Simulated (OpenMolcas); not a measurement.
# HfH2Cl2O2 (SMILES Cl[Hf](Cl)(O)O), step by step

We compute the energy (HF/ANO-R0), then the energy (CASSCF(2,2)/ANO-R1), then an energy scan (CASPT2(2,2)/ANO-R1), then the energy along one coordinate (SC-NEVPT2(2,2)/ANO-R1), then an energy scan (MC-PDFT[tPBE](2,2)/ANO-R1) of HfH2Cl2O2. 

The calculation is run with OpenMolcas 26.06.

## (1) The system as given

HfH2Cl2O2: 7 atoms, total charge 0, spin state singlet. SMILES: `Cl[Hf](Cl)(O)O`. The shape is that of a PBE0-D4/def2-TZVP optimisation. This is one conformer, not always the lowest.

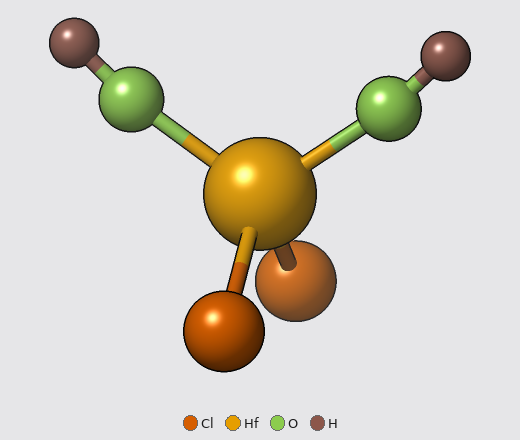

Viewed from a chosen angle; chlorine orange, hafnium amber, oxygen green, hydrogen brown.

## (2) The energy at HF/ANO-R0 (sfX2C) (run 1)

File coord.xyz:

```xyz
7

Cl    -1.456370    -2.174970     0.002810
Hf     0.098690    -0.403750    -0.023700
Cl     2.292700    -1.246870    -0.201240
O     -0.257230     0.704790    -1.520890
O     -0.055410     0.574120     1.593960
H     -0.457210     1.368980    -2.172410
H     -0.165190     1.177700     2.321450
```

File step1.input:

```
&GATEWAY
Coord=coord.xyz
Basis=ANO-R0
Group=NoSym
&SEWARD
&SCF
PrOrbitals=0
&LOCALISATION
Occupied
Freeze
Pipek-Mezey
&LOCALISATION
FileOrb=$Project.LocOrb
Virtual
Pipek-Mezey
```

On the command line:

```bash
$ export MOLCAS_MEM=1860
$ pymolcas step1.input > step1.log
```

Output, cut to the lines that bear on the results:

```text
--- Start Module: gateway ---
[...]
--- Stop Module: gateway /rc=_RC_ALL_IS_WELL_ ---
[...]
      Basis functions           70
[...]
       Convergence after  11 Iterations
[...]
::    Total SCF energy                             -16146.2126130878
[...]
      Total spin, S                                     0.0000000000
[...]
      Total electronic charge=  124.000000
      Total            charge=   -0.000000
[...]
      Dipole Moment (debye):
      Origin of the operator (angstrom)=    0.1457   -0.5963   -0.0348
                   X= -1.3559E+00               Y=  5.5490E+00               Z=  3.2601E-01           Total=  5.7216E+00
      Quadrupole Moment (debye*angstrom):
[...]
--- Start Module: localisation ---
[...]
--- Stop Module: localisation /rc=_RC_ALL_IS_WELL_ ---
--- Start Module: localisation ---
[...]
--- Stop Module: localisation /rc=_RC_ALL_IS_WELL_ ---
[...]
```

Wall time 20 s (1 thread of Intel Xeon 6975P-C (Granite Rapids), shared host); peak memory 0.46 GiB.

## (3) A single-point energy at CASSCF(2,2)/ANO-R1 (sfX2C, RICD fitting) (run 2)

coord.xyz is that of step 2.

File step2.input:

```
&GATEWAY
COORD
coord.xyz
BASIS
ANO-R0
GROUP
NoSym
&SEWARD
&RASSCF
FILEORB
$CurrDir/step1.LocOrb
ALTER
2
1 52 62
1 63 70
SPIN
1
NACTEL
2 0 0
INACTIVE
61
RAS2
2
ORBLISTING
Nothing
>>> COPY $Project.RunFile RUNFIL1
>>> COPY $Project.RasOrb INPORB
&GATEWAY
COORD
coord.xyz
BASIS
ANO-R1
GROUP
NoSym
RICD
&SEWARD
>>> COPY $Project.RunFile RUNFIL2
&EXPBAS
&RASSCF
FILEORB
$Project.ExpOrb
SPIN
1
NACTEL
2 0 0
INACTIVE
61
RAS2
2
ORBLISTING
Nothing
ORBAPPEAR
Compact
```

On the command line:

```bash
$ export MOLCAS_MEM=1860
$ pymolcas step2.input > step2.log
```

Output, cut to the lines that bear on the results:

```text
--- Start Module: gateway ---
[...]
      Basis functions           70
[...]
      Number of active orbitals                  2
[...]
      Spin quantum number                      0.0
[...]
      Active orbitals                            2
[...]
      Number of CSFs                             3
[...]
      Number of root(s) required                 1
[...]
      Convergence after 12 iterations
[...]
      printout of CI-coefficients larger than  0.05 for root  1
      energy=  -16146.229481
      conf/sym  11     Coeff  Weight
             1  20   0.99399 0.98802
             3  02  -0.10946 0.01198
      Natural orbitals and occupation numbers for root  1
      sym 1:   1.976037   0.023963
      ************************************************************************************************************************
      *                                                    Final results                                                     *
[...]
::    RASSCF root number  1 Total energy: -16146.22948105
[...]
      Basis functions          130
[...]
      Convergence after 17 iterations
[...]
::    RASSCF root number  1 Total energy: -16146.94008118
[...]
      Total electronic charge=  124.000000
      Total            charge=   -0.000000
[...]
```

Wall time 62 s (1 thread of Intel Xeon 6975P-C (Granite Rapids), shared host); peak memory 0.53 GiB.

## (4) An energy scan at CASPT2(2,2)/ANO-R1 (sfX2C, RICD fitting, ipea shift 0.25 Eh, pt2 variant SS) (run 3)

File step3.input:

```
* Cl2H2HfO2 CASPT2
>>> COPY $CurrDir/step2.RasOrb $Project.RasOrb
>>> ForEach K in (1, 2, 3, 4, 5, 6, 7, 8, 9)
&GATEWAY
Coord=$CurrDir/point$K.xyz
Basis=ANO-R1
Group=NoSym
RICD
&SEWARD
&RASSCF
FileOrb=$Project.RasOrb
Spin=1
Nactel=2 0 0
Inactive=61
Ras2=2
OrbListing=Nothing
OrbAppear=Compact
&CASPT2
Imaginary=0.2
Frozen=42
>>> EndDo
```

On the command line:

```bash
$ export MOLCAS_MEM=1860
$ pymolcas step3.input > step3.log
```

Output:

```text
--- Start Module: gateway ---

                                              &GATEWAY

                       available to each process: 1.9 GB of memory, 1 thread

++    Symmetry information:
      ---------------------

                    Character Table for C1

                             E
                    a        1  x, y, xy, Rz, z, xz, Ry, yz, Rx, I
--

++    Basis set information:
      ----------------------

      Basis set label: CL.ANO-R...4S3P1D.

      Electronic valence basis set:
      ------------------
      Associated Effective Charge  17.000000 au
      Associated Actual Charge     17.000000 au
      Nuclear Model: Finite nucleus - Gaussian distribution
        Gaussian exponent, Xi/bohr**(-2):  3.84638E+08

      Shell  nPrim  nBasis  Cartesian Spherical Contaminant
         s      17       4        X
         p      11       3        X
         d       7       1                 X

      Basis set label: HF.ANO-R...7S5P4D2F.

      Electronic valence basis set:
      ------------------
      Associated Effective Charge  72.000000 au
      Associated Actual Charge     72.000000 au
      Nuclear Model: Finite nucleus - Gaussian distribution
        Gaussian exponent, Xi/bohr**(-2):  1.50087E+08

      Shell  nPrim  nBasis  Cartesian Spherical Contaminant
         s      25       7        X
         p      20       5        X
         d      15       4                 X
         f      10       2                 X

      Basis set label: CL.ANO-R...4S3P1D.

      Electronic valence basis set:
      ------------------
      Associated Effective Charge  17.000000 au
      Associated Actual Charge     17.000000 au
      Nuclear Model: Finite nucleus - Gaussian distribution
        Gaussian exponent, Xi/bohr**(-2):  3.84638E+08

      Shell  nPrim  nBasis  Cartesian Spherical Contaminant
         s      17       4        X
         p      11       3        X
         d       7       1                 X

      Basis set label: O.ANO-R...3S2P1D.

      Electronic valence basis set:
      ------------------
      Associated Effective Charge   8.000000 au
      Associated Actual Charge      8.000000 au
      Nuclear Model: Finite nucleus - Gaussian distribution
        Gaussian exponent, Xi/bohr**(-2):  5.86314E+08

      Shell  nPrim  nBasis  Cartesian Spherical Contaminant
         s      13       3        X
         p       8       2        X
         d       4       1                 X

      Basis set label: H.ANO-R...2S1P.

      Electronic valence basis set:
      ------------------
      Associated Effective Charge   1.000000 au
      Associated Actual Charge      1.000000 au
      Nuclear Model: Finite nucleus - Gaussian distribution
        Gaussian exponent, Xi/bohr**(-2):  2.12482E+09

      Shell  nPrim  nBasis  Cartesian Spherical Contaminant
         s       7       2        X
         p       4       1        X
--

++    Molecular structure info:
      -------------------------

                    ************************************************
                    **** Cartesian Coordinates / bohr, angstrom ****
                    ************************************************

     Center  Label                x              y              z                     x              y              z
        1      CL1             -2.790120      -3.983957      -0.118425             -1.476468      -2.108219      -0.062668
        2      HF2              0.148517      -0.636836      -0.168522              0.078592      -0.336999      -0.089178
        3      CL3              4.294595      -2.230102      -0.504024              2.272602      -1.180119      -0.266718
        4      O4              -0.524074       1.458001      -2.997801             -0.277328       0.771541      -1.586368
        5      O5              -0.142689       1.211071       2.888412             -0.075508       0.640871       1.528482
        6      H6              -0.864002       2.586997      -4.105260             -0.457210       1.368980      -2.172410
        7      H7              -0.350144       2.351672       4.263169             -0.185288       1.244451       2.255972

                    ***************************************
                    *    InterNuclear Distances / bohr    *
                    ***************************************

               1 CL1           2 HF2           3 CL3           4 O4            5 O5            6 H6
    1 CL1      0.000000
    2 HF2      4.454359        0.000000
    3 CL3      7.308754        4.454326        0.000000
    4 O4       6.560539        3.584068        6.560534        0.000000
    5 O5       6.560356        3.583910        6.560472        5.903722        0.000000
    6 H6       7.923523        5.188083        7.923665        1.617606        7.164141        0.000000
    7 H7       8.080349        5.368401        8.080370        7.317827        1.798323        8.387493

               7 H7
    7 H7       0.000000

                    *******************************************
                    *    InterNuclear Distances / angstrom    *
                    *******************************************

[... 153 lines left out ...]
      Convergence after 11 iterations
[... 12 lines left out ...]
      conf/sym  11     Coeff  Weight
[... 14 lines left out ...]
      RASSCF energy for state  1                 -16146.92742760
[... 42 lines left out ...]
      Dipole Moment (debye):
[... 149 lines left out ...]
      Imaginary shift                            0.20
[... 51 lines left out ...]
      Total energy:          -16147.7163222521
[... 302 lines left out ...]
                                         RASSCF iterations: Energy and convergence statistics
[... 22 lines left out ...]
      energy=  -16146.940082
[... 11 lines left out ...]
++    Final optimization conditions:
[... 17 lines left out ...]
      Von Neumann Entropy (Root   1) =  0.06709
[... 136 lines left out ...]
 ###    WARNING: User changed nr of frozen orbitals.                         ###
[... 89 lines left out ...]
      Reference energy:      -16146.9400818866
[... 236 lines left out ...]
      Nuclear repulsion energy = 1049.80672771
[... 90 lines left out ...]
      printout of CI-coefficients larger than  0.05 for root  1
[... 9 lines left out ...]
      *                                                    Final results                                                     *
[... 19 lines left out ...]
::    RASSCF root number  1 Total energy: -16146.93234459
[... 125 lines left out ...]
      Spin density orbitals for root   1 are written to the SPDORB.1 file
[... 99 lines left out ...]
  FINAL CASPT2 RESULT:
[... 30 lines left out ...]
::    CASPT2 Root  1     Total energy: -16147.72182045
[... 296 lines left out ...]
      Note: transformation to natural orbitals
[... 8 lines left out ...]
      Natural orbitals and occupation numbers for root  1
[... 20 lines left out ...]
      Final state energy(ies):
[... 127 lines left out ...]
      Natural orbitals for root   1 are written to the RASORB.1 file
[... 72 lines left out ...]
 Compute H0 matrices for state    1
[... 35 lines left out ...]
      Reference weight:           0.79204
[... 312 lines left out ...]
      Convergence after 14 iterations
[... 12 lines left out ...]
      conf/sym  11     Coeff  Weight
[... 14 lines left out ...]
      RASSCF energy for state  1                 -16146.85704856
[... 42 lines left out ...]
      Dipole Moment (debye):
[... 149 lines left out ...]
      Imaginary shift                            0.20
[... 50 lines left out ...]
      Total energy:          -16147.6450264410
[... 302 lines left out ...]
                                         RASSCF iterations: Energy and convergence statistics
[... 22 lines left out ...]
      energy=  -16146.806021
[... 11 lines left out ...]
++    Final optimization conditions:
[... 17 lines left out ...]
      Von Neumann Entropy (Root   1) =  0.38499
[... 136 lines left out ...]
 ###    WARNING: User changed nr of frozen orbitals.                         ###
[... 87 lines left out ...]
      Reference energy:      -16146.8060212561
[... 237 lines left out ...]
      Nuclear repulsion energy = 1044.26228987
[... 90 lines left out ...]
      printout of CI-coefficients larger than  0.05 for root  1
[... 9 lines left out ...]
      *                                                    Final results                                                     *
[... 19 lines left out ...]
::    RASSCF root number  1 Total energy: -16146.76550891
[... 125 lines left out ...]
      Spin density orbitals for root   1 are written to the SPDORB.1 file
[... 97 lines left out ...]
  FINAL CASPT2 RESULT:
[... 30 lines left out ...]
::    CASPT2 Root  1     Total energy: -16147.54166995
[... 296 lines left out ...]
      Note: transformation to natural orbitals
[... 8 lines left out ...]
      Natural orbitals and occupation numbers for root  1
[... 20 lines left out ...]
      Final state energy(ies):
[... 126 lines left out ...]
      Natural orbitals for root   1 are written to the RASORB.1 file
[... 72 lines left out ...]
 Compute H0 matrices for state    1
[... 32 lines left out ...]
      Reference weight:           0.79849
[... 311 lines left out ...]
      Convergence after 12 iterations
[... 12 lines left out ...]
      conf/sym  11     Coeff  Weight
[... 14 lines left out ...]
      RASSCF energy for state  1                 -16146.75113718
[... 42 lines left out ...]
      Dipole Moment (debye):
[... 76 lines left out ...]
      NBO located      1.000 non-bonded electrons on atom HF2
      NBO located      0.997 non-bonded electrons on atom CL3
      NBO located      0.999 non-bonded electrons on atom CL3
      NBO located      1.000 non-bonded electrons on atom CL3
      NBO located      1.000 non-bonded electrons on atom CL3
      NBO located      1.000 non-bonded electrons on atom CL3
      NBO located      1.000 non-bonded electrons on atom CL3
      NBO located      1.000 non-bonded electrons on atom O4
      NBO located      0.948 non-bonded electrons on atom O5
      NBO located      0.998 non-bonded electrons on atom O5
      NBO located      1.010 non-bonded electrons on atom O5
      The remaining   13.804 electrons are to be considered as diffuse
--

--

      Average orbitals are written to the RASORB file
      Natural orbitals for root   1 are written to the RASORB.1 file
      Spin density orbitals for root   1 are written to the SPDORB.1 file

--- Stop Module: rasscf /rc=_RC_ALL_IS_WELL_ ---
--- Module rasscf spent 11 seconds ---

--- Start Module: caspt2 ---

                                              &CASPT2

                       available to each process: 1.9 GB of memory, 1 thread

 ###############################################################################
 ###    WARNING: User changed nr of frozen orbitals.                         ###
 ###############################################################################

++    Wave function specifications:
      -----------------------------

      Number of closed shell electrons          38
      Number of electrons in active shells       2
      Max number of holes in RAS1 space          0
      Max number of electrons in RAS3 space      0
      Number of inactive orbitals               19
      Number of active orbitals                  2
      Number of secondary orbitals              67
      Spin quantum number                      0.0
      State symmetry                             1
      Number of CSFs                             3
      Number of CASSCF root(s) available         1
      CASPT2 state passed to geometry opt.       1
      A file JOBMIX will be created
      This is a CASSCF or RASSCF reference function
--

++    Orbital specifications:
      -----------------------

      Symmetry species                           1
                                                 a
      Frozen orbitals                           42
      Inactive orbitals                         19
      Active orbitals                            2
      Secondary orbitals                        67
      Deleted orbitals                           0
      Number of basis functions                130
--

++    CASPT2 specifications:
      ----------------------

      Type of calculation                        SS-CASPT2
      Fock operator                              state-specific
      IPEA shift                                 0.25
      Real shift                                 0.00
      Imaginary shift                            0.20
      The input orbitals will be transformed to quasi-canonical
--

--------------------------------------------------------------------------------
 Estimated memory requirements:
  POLY3 :                   250070
  RHS:                     1146616
  SIGMA :                  1115640
  PRPCTL:                        0
 Available workspace:    232483786

++ CASPT2 computation for group   1

********************************************************************************
 Multi-State initialization phase begins for group   1
--------------------------------------------------------------------------------
********************************************************************************
 Compute H0 matrices for state    1
--------------------------------------------------------------------------------
--------------------------------------------------------------------------------
 H0 matrices have been computed.

********************************************************************************
  CASPT2 EQUATION SOLUTION
--------------------------------------------------------------------------------

  Total nr of CASPT2 parameters:
   Before reduction:     1050515
   After  reduction:     1037589

 Variance of |WF0>:       2.8403874226

 The contributions to the second order correlation energy in atomic units.
-----------------------------------------------------------------------------------------------------------------------------
  IT.      VJTU        VJTI        ATVX        AIVX        VJAI        BVAT        BJAT        BJAI        TOTAL       RNORM
-----------------------------------------------------------------------------------------------------------------------------
   1    -0.000000   -0.000002   -0.000000   -0.004778   -0.007578   -0.000077   -0.042899   -0.695846   -0.751181    0.001457
   2    -0.000000   -0.000002   -0.000000   -0.004793   -0.007584   -0.000077   -0.042986   -0.695859   -0.751302    0.000145
   3    -0.000000   -0.000002   -0.000000   -0.004794   -0.007584   -0.000077   -0.042988   -0.695859   -0.751304    0.000033
   4    -0.000000   -0.000002   -0.000000   -0.004794   -0.007583   -0.000077   -0.042987   -0.695859   -0.751302    0.000005
-----------------------------------------------------------------------------------------------------------------------------

  FINAL CASPT2 RESULT:

      Reference energy:      -16146.7511371809
      E2 (Non-variational):      -0.7513020667
      Shift correction:          -0.0041920404
      E2 (Variational):          -0.7554941071
      Total energy:          -16147.5066312880
      Residual norm:              0.0000006026
      Reference weight:           0.79920

      Contributions to the CASPT2 correlation energy
      Active & Virtual Only:         -0.0000774588
      One Inactive Excited:          -0.0477806312
      Two Inactive Excited:          -0.7034439766

++ Denominators, etc.
--------------------------------------------------------------------------------------------------------------
 Report on small energy denominators, large coefficients, and large energy contributions.
CASE  SYMM ACTIVE-MIX  NON-ACTIVE INDICES          DENOMINATOR     RHS VALUE       COEFFICIENT     CONTRIBUTION
VJTU     1  Mu1.0001  In1.058                       0.29130598      0.00000019     -0.00053635     -0.00000000
VJTU     1  Mu1.0001  In1.059                       0.27874430      0.00000004      0.00137485      0.00000000
VJTU     1  Mu1.0001  In1.060                       0.27102594      0.00000007     -0.00000037     -0.00000000
[... 4 lines of this table left out ...]
BJAIM    1  Se1.066 In1.054 Se1.069 In1.055         1.36465495     -0.04115604      0.02974521     -0.00122420
--

   (Skipping property calculation,
    use PROP keyword to activate)
--

  Total CASPT2 energies:
::    CASPT2 Root  1     Total energy: -16147.50663129

  A NEW JOBIPH FILE NAMED 'JOBMIX' IS PREPARED.
********************************************************************************
--- Stop Module: caspt2 /rc=_RC_ALL_IS_WELL_ ---
--- Module caspt2 spent 3 seconds ---

>>> END FOREACH

.##################.
.# Happy landing! #.
.##################.

    Timing: Wall=393.41 User=370.45 System=22.27
```

It took 6.6 min on 1 thread of Intel Xeon 6975P-C (Granite Rapids), shared host; peak memory 0.53 GiB.

The scan, from its lowest point:

```
H6–O4 (Å)  energy (kJ/mol)
    0.856             34.4
    0.952              0.0
    1.047             20.0
    1.190             96.6
    1.380            221.6
    1.618            366.4
    1.903            493.0
    2.284            590.7
    2.855            585.0
```

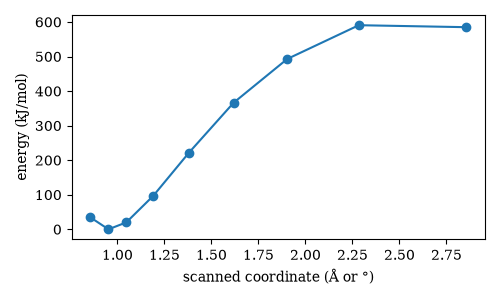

Energy along the scan.

(Continued in part 2 of 3.)
